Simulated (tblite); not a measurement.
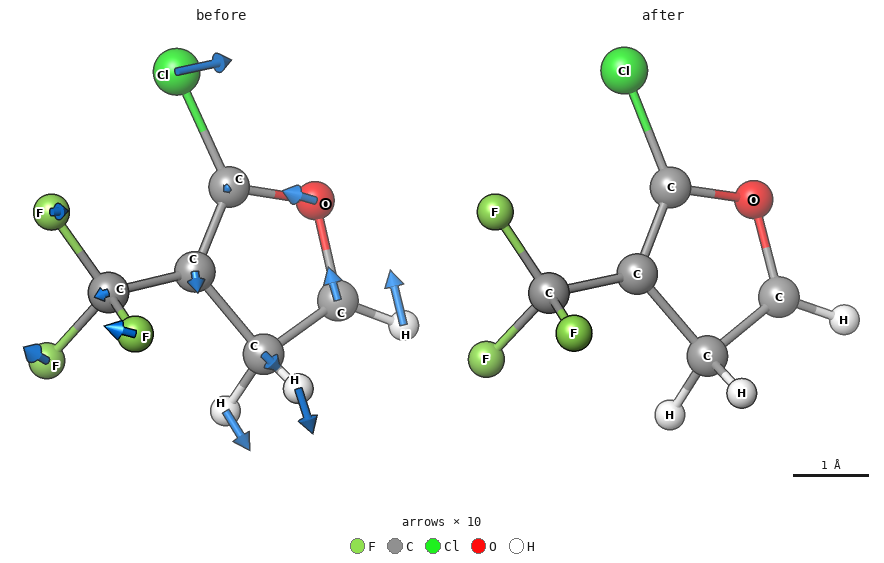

The structure of C5H3ClF3O (multiplicity 2) before (left) and after (right) a relaxation, at one scale. The blue arrows give the displacements, magnified 10 times.

A ball-and-stick model, seen at a tilt.

Level of theory: tblite 0.8.0, GFN2-xTB geometry optimisation, gas phase. 

Question: What changed between the two?

Answer: The atom that moves furthest after the best rigid fit is the Cl atom (0.094 Å). By element the largest moves are Cl 0.094 Å, H 0.078 Å, O 0.059 Å, F 0.052 Å, C 0.049 Å. Among the contacts that change: C–O 1.390 → 1.339 Å, C–O 1.382 → 1.355 Å, C–F 1.374 → 1.351 Å, C–F 1.357 → 1.335 Å. Bond angles that change, for instance: C–C–Cl 126.4° → 130.7°, Cl–C–O 120.8° → 116.8°, H–C–H 109.7° → 106.0°. The energy falls by 3.52 kcal/mol in 25 geometry steps. Cost: 0.15 s on 1 thread of Arm Neoverse V2, with other jobs on the host.
